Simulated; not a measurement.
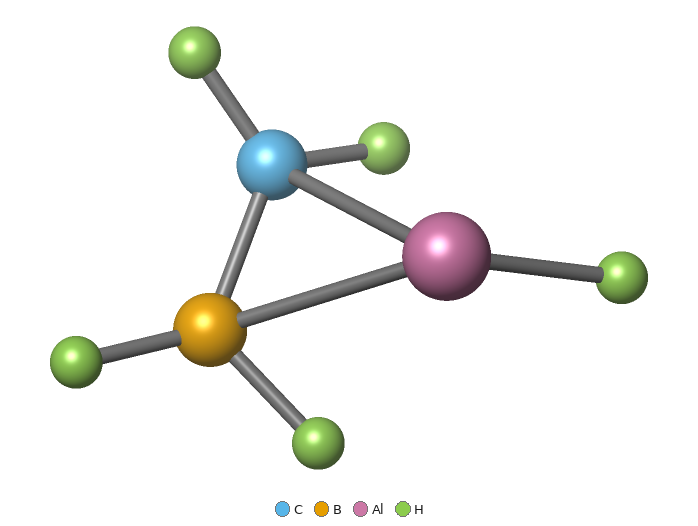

State: neutral, doublet. The computed structure is the end point of a PBE0-D4/def2-TZVP optimisation. No frequency run is at hand to confirm it as a minimum. Properties computed with UKS PBE0-D4/def2-TZVPP.

What does the calculation give?

The species is CH₅AlB.
- HOMO energy (Kohn–Sham orbital): −5.53 eV
- ⟨S²⟩ of the determinant: 0.755
- dispersion correction: −9.9 kJ/mol

The PBE0-D4/def2-TZVPP run behind this (8 atoms in its input) took 4.6 s on 2 threads of Arm Neoverse V1. The host was shared, and the program was a development build.
